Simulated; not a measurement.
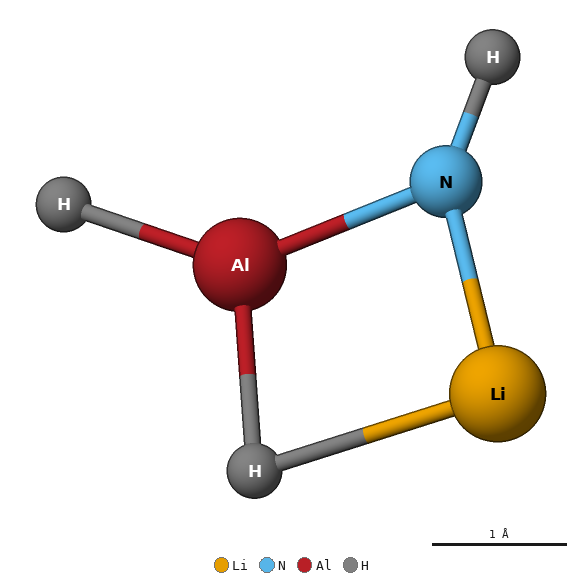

Rendered structure (ball-and-stick style).

The geometry was computed by an optimisation with PBE0-D4/def2-TZVP. No frequency run is at hand to confirm it as a minimum.

> Count the atoms of each element.

AlH3LiN, 6 atoms: 1 aluminium, 3 hydrogen, 1 lithium and 1 nitrogen.

> How many sets of symmetry-equivalent atoms are there?

6: 1 Li, 1 N, 1 Al, 1 H, 1 H, 1 H.

> What is the point group of this geometry?

Cs.

> Count the bonded pairs by element.

2 Al–H, 1 Li–N, 1 Al–N, 1 Li–H, 1 N–H. Sticks follow a distance rule.

The parts below concern this one geometry. Atoms keep their numbers from picture to picture.

Geometry

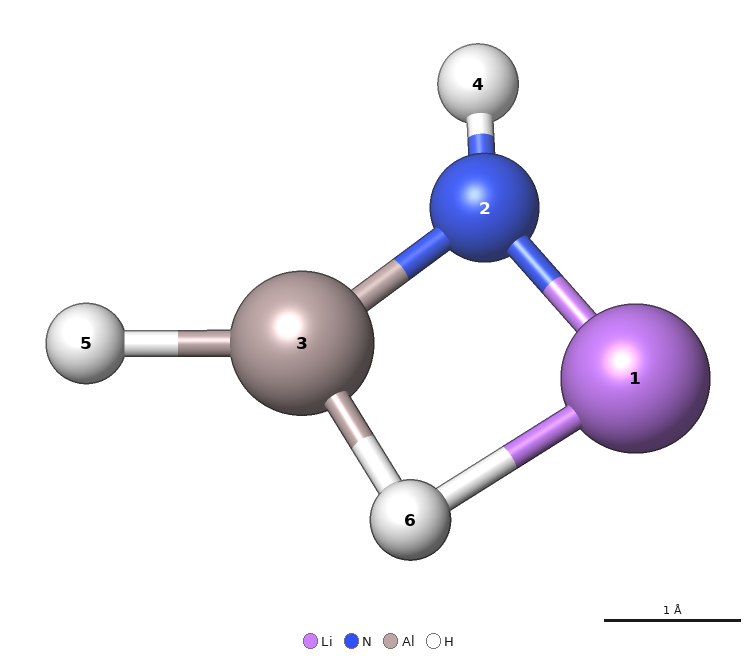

Numbered structure. No frequency run is at hand to confirm it as a minimum.

Estimate the angles N2–Li1–H6, Li1–N2–Al3, Li1–N2–H4, Al3–N2–H4, N2–Al3–H5, N2–Al3–H6, H5–Al3–H6, Li1–H6–Al3.

| angle | degrees |
| --- | --- |
| N2–Li1–H6 | 86.2 |
| Li1–N2–Al3 | 89.2 |
| Li1–N2–H4 | 144.3 |
| Al3–N2–H4 | 126.5 |
| N2–Al3–H5 | 140.5 |
| N2–Al3–H6 | 100.3 |
| H5–Al3–H6 | 119.2 |
| Li1–H6–Al3 | 84.3 |

Dipole moment

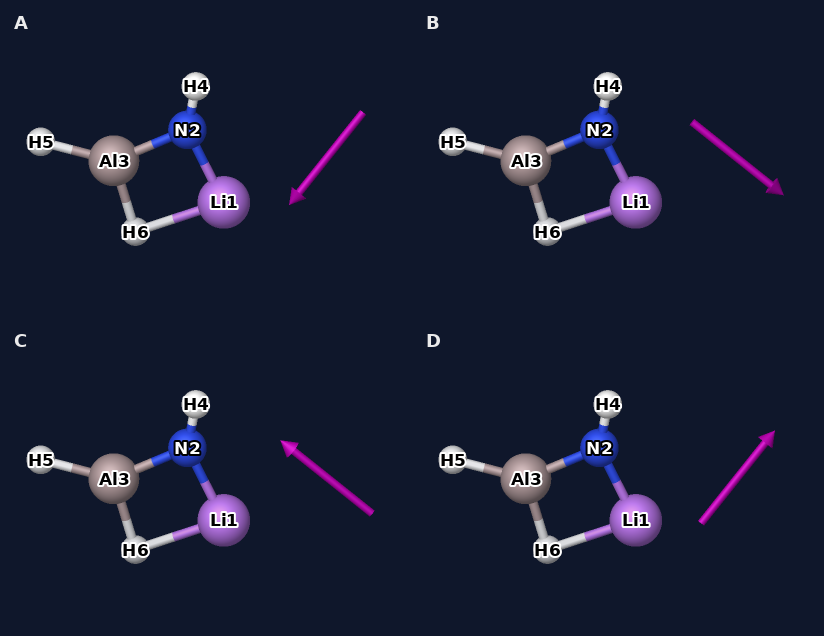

The same molecule four times, each with an arrow. No frequency run is at hand to confirm it as a minimum. Properties computed with RKS PBE0-D4/def2-TZVP.

> Which arrow points along the dipole moment, from the negative to the positive end?

B. The dipole moment is 3.63 D; it points from the side of H5 to the side of Li1 (the outermost atoms at the two ends).

Electronic properties

No frequency run is at hand to confirm it as a minimum. Method: RKS PBE0-D4/def2-TZVPP.

> Give the HOMO–LUMO gap at this level.

5.42 eV.

> Give the HOMO energy (Kohn–Sham orbital) at this level.

−6.13 eV.

Charges

The questions are on Mulliken charges. No frequency run is at hand to confirm it as a minimum. Level of theory: RKS PBE0-D4/def2-TZVP.

List the Mulliken charges.

```json
{"atom": "Li1", "value (e)": "0.69"}
{"atom": "N2", "value (e)": "−0.87"}
{"atom": "Al3", "value (e)": "0.34"}
{"atom": "H4", "value (e)": "0.20"}
{"atom": "H5", "value (e)": "−0.12"}
{"atom": "H6", "value (e)": "−0.24"}
```

Mulliken values depend strongly on the basis set and can even reverse the polarity of a bond.

Wall time of the runs with 6 atoms in the input: PBE0-D4/def2-TZVPP, 1.2 s; PBE0-D4/def2-TZVP relaxation, 20 s. They ran on 2 threads of Arm Neoverse V2. Launch command: `dft run in.yaml --threads 2 --pin off --events-out ev --progress --plain --max-ram 4352MiB`. Each time covers all that its run computed. The hosts were shared, and the program was a development build.
